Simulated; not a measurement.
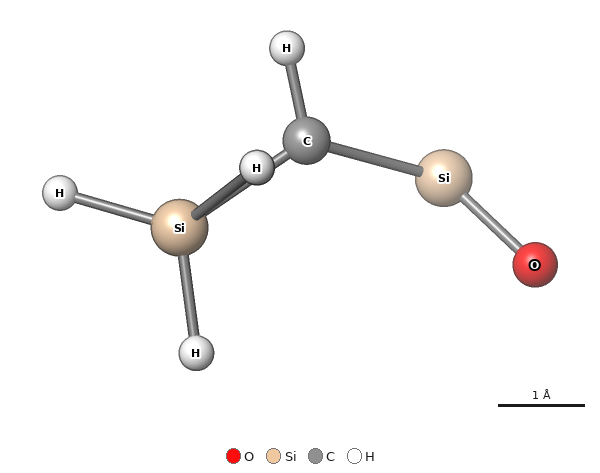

Figure 1. The input geometry (ball-and-stick view, seen at a tilt). Bond lengths as drawn: C–H 1.10 Å, C–Si 1.80 to 1.94 Å, H–Si 1.48 to 1.62 Å and O–Si 1.55 Å.

**Molecular dynamics, with input and output: CH$_{4}$OSi$_{2}$ (part 1 of 3)**

The run: molecular dynamics of CH$_{4}$OSi$_{2}$. Method and program: UKS B3LYP-D4/def2-SVP.

It belongs to a series of runs on one base structure; here: dynamics from the highest image of the converged band.

### Input file
```yaml
crystal:
  periodic: [false, false, false]
  atoms:
    - { symbol: O, position_ang: [0.816031, -0.258527, 2.968183] }
    - { symbol: Si, position_ang: [0.93, -1.025697, 1.631088] }
    - { symbol: C, position_ang: [0.668558, -0.205216, -0.104587] }
    - { symbol: Si, position_ang: [-0.900713, 0.266144, -0.858386] }
    - { symbol: H, position_ang: [1.405194, -0.55159, -0.846663] }
    - { symbol: H, position_ang: [-1.944268, 0.801042, 0.042891] }
    - { symbol: H, position_ang: [0.439384, 1.156802, -0.649435] }
    - { symbol: H, position_ang: [-1.414195, -0.182957, -2.18309] }
magnetization:
  spin_polarized: true
basis:
  gaussian: { orbitals: def2-SVP }
hamiltonian:
  xc: b3lyp
  dispersion: d4
md:
  timestep: 0.5
  n_steps: 200
  ensemble: nve
  temperature: 100.0
  initial_velocities: maxwell_boltzmann
  seed: 6986
```

Run on 2 threads of Intel Xeon (Granite Rapids), 16 GiB of memory available, shared host.

Run as:
```bash
dft run input.yaml --threads 2 --pin off --max-ram 3072MiB --backend cpu --events-out ev --progress --plain --runs-dir out
```

### Output
```
Engine: dft, x86_64-unknown-linux-gnu
Functional definition: B3LYP
  parameter a0 = 0.2
  parameter ax = 0.72
  parameter ac = 0.81
  exchange = (1 - a0 - ax)*slater_x + ax*b88_x + a0*exact_x
  correlation = (1 - ac)*vwn_rpa_c + ac*lyp_c
867 factors; integrals over basis functions are off by at most 3.4e-4 eV
mean field evaluation 1: about -18882.2313 eV, gradient 5.2e1 eV
mean field evaluation 2: about -18666.4838 eV, gradient 1.4e2 eV
mean field evaluation 4: about -18893.2426 eV, gradient 1.2e1 eV
mean field evaluation 8: about -18894.3616 eV, gradient 1.9e-1 eV
mean field evaluation 16: about -18894.3628 eV, gradient 3.7e-5 eV
mean field -18894.36281884 eV, -694.3550265334 hartree, gradient 1.9e-6 eV, S^2 0.000000; 1 other end points of the search recorded, 0 dependent functions left out
the calculation of the forces begins
reference -18894.36306201 eV, -694.3550354695 hartree; 23, 23 occupied and 61, 61 virtual orbitals, 867 factors
md step     0: t =     0.00 fs  T =   100.0 K  F+E_penalty+E_count = -18894.66400378 eV  E_kin = 0.077556 eV  conserved = -18894.58644778 eV  (63 SCF iters)
these checks for a lower state are left out or cut short: starts, cluster_reference, orbital_swaps, neighbouring_geometries, increment
867 factors; integrals over basis functions are off by at most 3.3e-4 eV
mean field evaluation 32: about -18894.3616 eV, gradient 2.3e-5 eV
mean field -18894.36158491 eV, -694.3549811872 hartree, gradient 3.8e-6 eV, S^2 0.000000; 0 other end points of the search recorded, 0 dependent functions left out
the calculation of the forces begins
reference -18894.36182780 eV, -694.3549901131 hartree; 23, 23 occupied and 61, 61 virtual orbitals, 867 factors
md step     1: t =     0.50 fs  T =    98.4 K  F+E_penalty+E_count = -18894.66272751 eV  E_kin = 0.076294 eV  conserved = -18894.58643366 eV  (51 SCF iters)
[... from here on the SCF iterations and repeated set-up lines of each step are left out, up to the last step ...]
md step     2: t =     1.00 fs  T =    93.8 K  F+E_penalty+E_count = -18894.65916378 eV  E_kin = 0.072780 eV  conserved = -18894.58638349 eV  (50 SCF iters)
md step     3: t =     1.50 fs  T =    87.4 K  F+E_penalty+E_count = -18894.65411852 eV  E_kin = 0.067808 eV  conserved = -18894.58631046 eV  (48 SCF iters)
md step     4: t =     2.00 fs  T =    80.6 K  F+E_penalty+E_count = -18894.64874727 eV  E_kin = 0.062511 eV  conserved = -18894.58623661 eV  (47 SCF iters)
md step     5: t =     2.50 fs  T =    74.8 K  F+E_penalty+E_count = -18894.64421089 eV  E_kin = 0.058026 eV  conserved = -18894.58618487 eV  (49 SCF iters)
md step     6: t =     3.00 fs  T =    71.1 K  F+E_penalty+E_count = -18894.64132340 eV  E_kin = 0.055154 eV  conserved = -18894.58616911 eV  (46 SCF iters)
md step     7: t =     3.50 fs  T =    69.8 K  F+E_penalty+E_count = -18894.64033786 eV  E_kin = 0.054149 eV  conserved = -18894.58618862 eV  (45 SCF iters)
md step     8: t =     4.00 fs  T =    70.6 K  F+E_penalty+E_count = -18894.64095565 eV  E_kin = 0.054726 eV  conserved = -18894.58622952 eV  (47 SCF iters)
md step     9: t =     4.50 fs  T =    72.6 K  F+E_penalty+E_count = -18894.64253896 eV  E_kin = 0.056267 eV  conserved = -18894.58627192 eV  (44 SCF iters)
md step    10: t =     5.00 fs  T =    74.9 K  F+E_penalty+E_count = -18894.64441772 eV  E_kin = 0.058119 eV  conserved = -18894.58629871 eV  (49 SCF iters)
md step    11: t =     5.50 fs  T =    77.2 K  F+E_penalty+E_count = -18894.64615921 eV  E_kin = 0.059858 eV  conserved = -18894.58630081 eV  (47 SCF iters)
md step    12: t =     6.00 fs  T =    79.2 K  F+E_penalty+E_count = -18894.64771343 eV  E_kin = 0.061435 eV  conserved = -18894.58627865 eV  (50 SCF iters)
md step    13: t =     6.50 fs  T =    81.5 K  F+E_penalty+E_count = -18894.64941366 eV  E_kin = 0.063174 eV  conserved = -18894.58623922 eV  (49 SCF iters)
md step    14: t =     7.00 fs  T =    84.7 K  F+E_penalty+E_count = -18894.65186864 eV  E_kin = 0.065676 eV  conserved = -18894.58619283 eV  (47 SCF iters)
md step    15: t =     7.50 fs  T =    89.8 K  F+E_penalty+E_count = -18894.65580182 eV  E_kin = 0.069652 eV  conserved = -18894.58614952 eV  (49 SCF iters)
md step    16: t =     8.00 fs  T =    97.7 K  F+E_penalty+E_count = -18894.66189287 eV  E_kin = 0.075776 eV  conserved = -18894.58611642 eV  (47 SCF iters)
md step    17: t =     8.50 fs  T =   109.0 K  F+E_penalty+E_count = -18894.67066263 eV  E_kin = 0.084566 eV  conserved = -18894.58609691 eV  (48 SCF iters)
md step    18: t =     9.00 fs  T =   124.2 K  F+E_penalty+E_count = -18894.68242520 eV  E_kin = 0.096336 eV  conserved = -18894.58608932 eV  (51 SCF iters)
md step    19: t =     9.50 fs  T =   143.4 K  F+E_penalty+E_count = -18894.69732139 eV  E_kin = 0.111236 eV  conserved = -18894.58608526 eV  (48 SCF iters)
md step    20: t =    10.00 fs  T =   166.8 K  F+E_penalty+E_count = -18894.71544084 eV  E_kin = 0.129368 eV  conserved = -18894.58607297 eV  (48 SCF iters)
md step    21: t =    10.50 fs  T =   194.7 K  F+E_penalty+E_count = -18894.73701050 eV  E_kin = 0.150972 eV  conserved = -18894.58603815 eV  (53 SCF iters)
md step    22: t =    11.00 fs  T =   227.8 K  F+E_penalty+E_count = -18894.76261356 eV  E_kin = 0.176677 eV  conserved = -18894.58593669 eV  (211 SCF iters)
md step    23: t =    11.50 fs  T =   268.2 K  F+E_penalty+E_count = -18894.79381250 eV  E_kin = 0.207993 eV  conserved = -18894.58581933 eV  (102 SCF iters)
md step    24: t =    12.00 fs  T =   318.5 K  F+E_penalty+E_count = -18894.83275314 eV  E_kin = 0.247034 eV  conserved = -18894.58571867 eV  (99 SCF iters, 3 dispersion substeps)
md step    25: t =    12.50 fs  T =   381.4 K  F+E_penalty+E_count = -18894.88144314 eV  E_kin = 0.295791 eV  conserved = -18894.58565226 eV  (62 SCF iters, 3 dispersion substeps)
md step    26: t =    13.00 fs  T =   458.7 K  F+E_penalty+E_count = -18894.94139628 eV  E_kin = 0.355731 eV  conserved = -18894.58566551 eV  (44 SCF iters, 3 dispersion substeps)
md step    27: t =    13.50 fs  T =   550.7 K  F+E_penalty+E_count = -18895.01290489 eV  E_kin = 0.427108 eV  conserved = -18894.58579646 eV  (43 SCF iters, 3 dispersion substeps)
md step    28: t =    14.00 fs  T =   655.4 K  F+E_penalty+E_count = -18895.09439550 eV  E_kin = 0.508340 eV  conserved = -18894.58605511 eV  (43 SCF iters, 3 dispersion substeps)
md step    29: t =    14.50 fs  T =   768.2 K  F+E_penalty+E_count = -18895.18221432 eV  E_kin = 0.595817 eV  conserved = -18894.58639782 eV  (42 SCF iters, 3 dispersion substeps)
md step    30: t =    15.00 fs  T =   882.8 K  F+E_penalty+E_count = -18895.27141377 eV  E_kin = 0.684697 eV  conserved = -18894.58671717 eV  (42 SCF iters, 3 dispersion substeps)
md step    31: t =    15.50 fs  T =   993.9 K  F+E_penalty+E_count = -18895.35766648 eV  E_kin = 0.770796 eV  conserved = -18894.58687045 eV  (39 SCF iters, 3 dispersion substeps)
md step    32: t =    16.00 fs  T =  1099.3 K  F+E_penalty+E_count = -18895.43934944 eV  E_kin = 0.852580 eV  conserved = -18894.58676911 eV  (37 SCF iters, 3 dispersion substeps)
md step    33: t =    16.50 fs  T =  1201.6 K  F+E_penalty+E_count = -18895.51840759 eV  E_kin = 0.931915 eV  conserved = -18894.58649239 eV  (33 SCF iters, 3 dispersion substeps)
md step    34: t =    17.00 fs  T =  1305.6 K  F+E_penalty+E_count = -18895.59890330 eV  E_kin = 1.012586 eV  conserved = -18894.58631714 eV  (36 SCF iters, 3 dispersion substeps)
md step    35: t =    17.50 fs  T =  1414.0 K  F+E_penalty+E_count = -18895.68319361 eV  E_kin = 1.096642 eV  conserved = -18894.58655122 eV  (41 SCF iters, 3 dispersion substeps)
md step    36: t =    18.00 fs  T =  1522.4 K  F+E_penalty+E_count = -18895.76799944 eV  E_kin = 1.180743 eV  conserved = -18894.58725643 eV  (42 SCF iters, 3 dispersion substeps)
md step    37: t =    18.50 fs  T =  1619.1 K  F+E_penalty+E_count = -18895.84387845 eV  E_kin = 1.255723 eV  conserved = -18894.58815575 eV  (42 SCF iters, 3 dispersion substeps)
md step    38: t =    19.00 fs  T =  1689.5 K  F+E_penalty+E_count = -18895.89913152 eV  E_kin = 1.310279 eV  conserved = -18894.58885251 eV  (43 SCF iters, 3 dispersion substeps)
md step    39: t =    19.50 fs  T =  1722.8 K  F+E_penalty+E_count = -18895.92522057 eV  E_kin = 1.336111 eV  conserved = -18894.58910960 eV  (44 SCF iters, 3 dispersion substeps)
md step    40: t =    20.00 fs  T =  1716.2 K  F+E_penalty+E_count = -18895.91998281 eV  E_kin = 1.331047 eV  conserved = -18894.58893572 eV  (45 SCF iters, 3 dispersion substeps)
md step    41: t =    20.50 fs  T =  1674.9 K  F+E_penalty+E_count = -18895.88744956 eV  E_kin = 1.298962 eV  conserved = -18894.58848743 eV  (44 SCF iters, 3 dispersion substeps)
md step    42: t =    21.00 fs  T =  1608.7 K  F+E_penalty+E_count = -18895.83555968 eV  E_kin = 1.247623 eV  conserved = -18894.58793696 eV  (60 SCF iters, 3 dispersion substeps)
md step    43: t =    21.50 fs  T =  1529.4 K  F+E_penalty+E_count = -18895.77358374 eV  E_kin = 1.186177 eV  conserved = -18894.58740655 eV  (102 SCF iters, 3 dispersion substeps)
md step    44: t =    22.00 fs  T =  1448.4 K  F+E_penalty+E_count = -18895.71026027 eV  E_kin = 1.123301 eV  conserved = -18894.58695966 eV  (62 SCF iters, 3 dispersion substeps)
md step    45: t =    22.50 fs  T =  1374.7 K  F+E_penalty+E_count = -18895.65282439 eV  E_kin = 1.066201 eV  conserved = -18894.58662381 eV  (115 SCF iters, 3 dispersion substeps)
md step    46: t =    23.00 fs  T =  1315.0 K  F+E_penalty+E_count = -18895.60637600 eV  E_kin = 1.019843 eV  conserved = -18894.58653340 eV  (108 SCF iters, 3 dispersion substeps)
md step    47: t =    23.50 fs  T =  1272.6 K  F+E_penalty+E_count = -18895.57345296 eV  E_kin = 0.986998 eV  conserved = -18894.58645479 eV  (51 SCF iters, 3 dispersion substeps)
md step    48: t =    24.00 fs  T =  1249.1 K  F+E_penalty+E_count = -18895.55524767 eV  E_kin = 0.968730 eV  conserved = -18894.58651729 eV  (50 SCF iters, 3 dispersion substeps)
md step    49: t =    24.50 fs  T =  1243.1 K  F+E_penalty+E_count = -18895.55082183 eV  E_kin = 0.964097 eV  conserved = -18894.58672461 eV  (50 SCF iters, 3 dispersion substeps)
md step    50: t =    25.00 fs  T =  1250.6 K  F+E_penalty+E_count = -18895.55699384 eV  E_kin = 0.969922 eV  conserved = -18894.58707230 eV  (50 SCF iters, 3 dispersion substeps)
md step    51: t =    25.50 fs  T =  1264.7 K  F+E_penalty+E_count = -18895.56836846 eV  E_kin = 0.980819 eV  conserved = -18894.58754977 eV  (50 SCF iters, 3 dispersion substeps)
md step    52: t =    26.00 fs  T =  1275.7 K  F+E_penalty+E_count = -18895.57750619 eV  E_kin = 0.989377 eV  conserved = -18894.58812949 eV  (50 SCF iters, 3 dispersion substeps)
md step    53: t =    26.50 fs  T =  1272.2 K  F+E_penalty+E_count = -18895.57543352 eV  E_kin = 0.986691 eV  conserved = -18894.58874246 eV  (49 SCF iters, 3 dispersion substeps)
md step    54: t =    27.00 fs  T =  1242.5 K  F+E_penalty+E_count = -18895.55288972 eV  E_kin = 0.963654 eV  conserved = -18894.58923544 eV  (47 SCF iters, 3 dispersion substeps)
md step    55: t =    27.50 fs  T =  1178.0 K  F+E_penalty+E_count = -18895.50291024 eV  E_kin = 0.913576 eV  conserved = -18894.58933432 eV  (50 SCF iters, 3 dispersion substeps)
md step    56: t =    28.00 fs  T =  1078.5 K  F+E_penalty+E_count = -18895.42513162 eV  E_kin = 0.836430 eV  conserved = -18894.58870113 eV  (36 SCF iters, 3 dispersion substeps)
md step    57: t =    28.50 fs  T =   958.7 K  F+E_penalty+E_count = -18895.33070293 eV  E_kin = 0.743511 eV  conserved = -18894.58719238 eV  (35 SCF iters, 3 dispersion substeps)
md step    58: t =    29.00 fs  T =   849.2 K  F+E_penalty+E_count = -18895.24381172 eV  E_kin = 0.658569 eV  conserved = -18894.58524272 eV  (36 SCF iters, 3 dispersion substeps)
md step    59: t =    29.50 fs  T =   787.4 K  F+E_penalty+E_count = -18895.19454187 eV  E_kin = 0.610653 eV  conserved = -18894.58388933 eV  (37 SCF iters, 3 dispersion substeps)
md step    60: t =    30.00 fs  T =   798.6 K  F+E_penalty+E_count = -18895.20339015 eV  E_kin = 0.619370 eV  conserved = -18894.58402043 eV  (35 SCF iters, 3 dispersion substeps)
md step    61: t =    30.50 fs  T =   880.5 K  F+E_penalty+E_count = -18895.26836733 eV  E_kin = 0.682870 eV  conserved = -18894.58549701 eV  (39 SCF iters, 3 dispersion substeps)
md step    62: t =    31.00 fs  T =  1005.1 K  F+E_penalty+E_count = -18895.36685043 eV  E_kin = 0.779552 eV  conserved = -18894.58729835 eV  (35 SCF iters, 3 dispersion substeps)
md step    63: t =    31.50 fs  T =  1137.0 K  F+E_penalty+E_count = -18895.47031177 eV  E_kin = 0.881819 eV  conserved = -18894.58849313 eV  (35 SCF iters, 3 dispersion substeps)
md step    64: t =    32.00 fs  T =  1250.3 K  F+E_penalty+E_count = -18895.55851576 eV  E_kin = 0.969699 eV  conserved = -18894.58881635 eV  (34 SCF iters, 3 dispersion substeps)
md step    65: t =    32.50 fs  T =  1335.7 K  F+E_penalty+E_count = -18895.62440830 eV  E_kin = 1.035905 eV  conserved = -18894.58850361 eV  (51 SCF iters, 3 dispersion substeps)
md step    66: t =    33.00 fs  T =  1396.9 K  F+E_penalty+E_count = -18895.67131812 eV  E_kin = 1.083411 eV  conserved = -18894.58790741 eV  (34 SCF iters, 3 dispersion substeps)
md step    67: t =    33.50 fs  T =  1444.9 K  F+E_penalty+E_count = -18895.70788063 eV  E_kin = 1.120590 eV  conserved = -18894.58729075 eV  (35 SCF iters, 3 dispersion substeps)
md step    68: t =    34.00 fs  T =  1491.6 K  F+E_penalty+E_count = -18895.74361569 eV  E_kin = 1.156803 eV  conserved = -18894.58681233 eV  (35 SCF iters, 3 dispersion substeps)
md step    69: t =    34.50 fs  T =  1545.6 K  F+E_penalty+E_count = -18895.78524609 eV  E_kin = 1.198720 eV  conserved = -18894.58652561 eV  (35 SCF iters, 3 dispersion substeps)
md step    70: t =    35.00 fs  T =  1611.4 K  F+E_penalty+E_count = -18895.83614920 eV  E_kin = 1.249749 eV  conserved = -18894.58640037 eV  (33 SCF iters, 3 dispersion substeps)
md step    71: t =    35.50 fs  T =  1691.3 K  F+E_penalty+E_count = -18895.89816023 eV  E_kin = 1.311732 eV  conserved = -18894.58642823 eV  (34 SCF iters, 3 dispersion substeps)
md step    72: t =    36.00 fs  T =  1785.1 K  F+E_penalty+E_count = -18895.97109223 eV  E_kin = 1.384490 eV  conserved = -18894.58660217 eV  (32 SCF iters, 3 dispersion substeps)
md step    73: t =    36.50 fs  T =  1889.4 K  F+E_penalty+E_count = -18896.05222275 eV  E_kin = 1.465311 eV  conserved = -18894.58691168 eV  (32 SCF iters, 3 dispersion substeps)
md step    74: t =    37.00 fs  T =  1997.4 K  F+E_penalty+E_count = -18896.13647640 eV  E_kin = 1.549135 eV  conserved = -18894.58734152 eV  (32 SCF iters, 3 dispersion substeps)
md step    75: t =    37.50 fs  T =  2100.3 K  F+E_penalty+E_count = -18896.21677477 eV  E_kin = 1.628925 eV  conserved = -18894.58784971 eV  (32 SCF iters, 3 dispersion substeps)
md step    76: t =    38.00 fs  T =  2187.4 K  F+E_penalty+E_count = -18896.28476365 eV  E_kin = 1.696426 eV  conserved = -18894.58833795 eV  (32 SCF iters, 3 dispersion substeps)
md step    77: t =    38.50 fs  T =  2248.3 K  F+E_penalty+E_count = -18896.33235964 eV  E_kin = 1.743722 eV  conserved = -18894.58863739 eV  (32 SCF iters, 3 dispersion substeps)
md step    78: t =    39.00 fs  T =  2276.7 K  F+E_penalty+E_count = -18896.35428640 eV  E_kin = 1.765735 eV  conserved = -18894.58855121 eV  (32 SCF iters, 3 dispersion substeps)
md step    79: t =    39.50 fs  T =  2273.1 K  F+E_penalty+E_count = -18896.35092229 eV  E_kin = 1.762937 eV  conserved = -18894.58798518 eV  (31 SCF iters, 3 dispersion substeps)
md step    80: t =    40.00 fs  T =  2246.7 K  F+E_penalty+E_count = -18896.32957594 eV  E_kin = 1.742466 eV  conserved = -18894.58711025 eV  (31 SCF iters, 3 dispersion substeps)
md step    81: t =    40.50 fs  T =  2212.1 K  F+E_penalty+E_count = -18896.30199564 eV  E_kin = 1.715624 eV  conserved = -18894.58637162 eV  (32 SCF iters, 3 dispersion substeps)
md step    82: t =    41.00 fs  T =  2181.6 K  F+E_penalty+E_count = -18896.27816269 eV  E_kin = 1.691960 eV  conserved = -18894.58620220 eV  (32 SCF iters, 3 dispersion substeps)
md step    83: t =    41.50 fs  T =  2158.1 K  F+E_penalty+E_count = -18896.26037379 eV  E_kin = 1.673729 eV  conserved = -18894.58664467 eV  (31 SCF iters, 3 dispersion substeps)
md step    84: t =    42.00 fs  T =  2134.4 K  F+E_penalty+E_count = -18896.24265083 eV  E_kin = 1.655339 eV  conserved = -18894.58731203 eV  (32 SCF iters, 3 dispersion substeps)
md step    85: t =    42.50 fs  T =  2099.5 K  F+E_penalty+E_count = -18896.21601640 eV  E_kin = 1.628280 eV  conserved = -18894.58773625 eV  (32 SCF iters, 3 dispersion substeps)
md step    86: t =    43.00 fs  T =  2046.6 K  F+E_penalty+E_count = -18896.17499316 eV  E_kin = 1.587286 eV  conserved = -18894.58770732 eV  (33 SCF iters, 3 dispersion substeps)
md step    87: t =    43.50 fs  T =  1977.1 K  F+E_penalty+E_count = -18896.12064669 eV  E_kin = 1.533332 eV  conserved = -18894.58731437 eV  (32 SCF iters, 3 dispersion substeps)
md step    88: t =    44.00 fs  T =  1898.8 K  F+E_penalty+E_count = -18896.05938937 eV  E_kin = 1.472607 eV  conserved = -18894.58678286 eV  (32 SCF iters, 3 dispersion substeps)
md step    89: t =    44.50 fs  T =  1822.4 K  F+E_penalty+E_count = -18895.99971184 eV  E_kin = 1.413401 eV  conserved = -18894.58631103 eV  (32 SCF iters, 3 dispersion substeps)
md step    90: t =    45.00 fs  T =  1757.7 K  F+E_penalty+E_count = -18895.94921223 eV  E_kin = 1.363217 eV  conserved = -18894.58599537 eV  (31 SCF iters, 3 dispersion substeps)
md step    91: t =    45.50 fs  T =  1711.3 K  F+E_penalty+E_count = -18895.91305990 eV  E_kin = 1.327217 eV  conserved = -18894.58584309 eV  (32 SCF iters, 3 dispersion substeps)
md step    92: t =    46.00 fs  T =  1686.5 K  F+E_penalty+E_count = -18895.89379728 eV  E_kin = 1.307977 eV  conserved = -18894.58582077 eV  (31 SCF iters, 3 dispersion substeps)
md step    93: t =    46.50 fs  T =  1683.8 K  F+E_penalty+E_count = -18895.89179255 eV  E_kin = 1.305892 eV  conserved = -18894.58590040 eV  (33 SCF iters, 3 dispersion substeps)
md step    94: t =    47.00 fs  T =  1701.5 K  F+E_penalty+E_count = -18895.90566560 eV  E_kin = 1.319585 eV  conserved = -18894.58608023 eV  (31 SCF iters, 3 dispersion substeps)
md step    95: t =    47.50 fs  T =  1735.5 K  F+E_penalty+E_count = -18895.93236749 eV  E_kin = 1.345990 eV  conserved = -18894.58637765 eV  (32 SCF iters, 3 dispersion substeps)
md step    96: t =    48.00 fs  T =  1779.6 K  F+E_penalty+E_count = -18895.96701405 eV  E_kin = 1.380212 eV  conserved = -18894.58680166 eV  (31 SCF iters, 3 dispersion substeps)
md step    97: t =    48.50 fs  T =  1825.2 K  F+E_penalty+E_count = -18896.00289133 eV  E_kin = 1.415578 eV  conserved = -18894.58731372 eV  (41 SCF iters, 3 dispersion substeps)
md step    98: t =    49.00 fs  T =  1862.4 K  F+E_penalty+E_count = -18896.03221613 eV  E_kin = 1.444425 eV  conserved = -18894.58779094 eV  (31 SCF iters, 3 dispersion substeps)
md step    99: t =    49.50 fs  T =  1882.7 K  F+E_penalty+E_count = -18896.04815738 eV  E_kin = 1.460136 eV  conserved = -18894.58802179 eV  (31 SCF iters, 3 dispersion substeps)
md step   100: t =    50.00 fs  T =  1882.9 K  F+E_penalty+E_count = -18896.04806669 eV  E_kin = 1.460281 eV  conserved = -18894.58778555 eV  (32 SCF iters, 3 dispersion substeps)
md step   101: t =    50.50 fs  T =  1869.0 K  F+E_penalty+E_count = -18896.03659236 eV  E_kin = 1.449553 eV  conserved = -18894.58703977 eV  (31 SCF iters, 3 dispersion substeps)
md step   102: t =    51.00 fs  T =  1856.5 K  F+E_penalty+E_count = -18896.02589946 eV  E_kin = 1.439799 eV  conserved = -18894.58610086 eV  (31 SCF iters, 3 dispersion substeps)
```

Timing: the B3LYP-D4/def2-SVP dynamics run behind this (8 atoms in its input) took 4.6 min on 2 threads of Intel Xeon 6975P-C (Granite Rapids). The machine was shared, and the program was a development build.
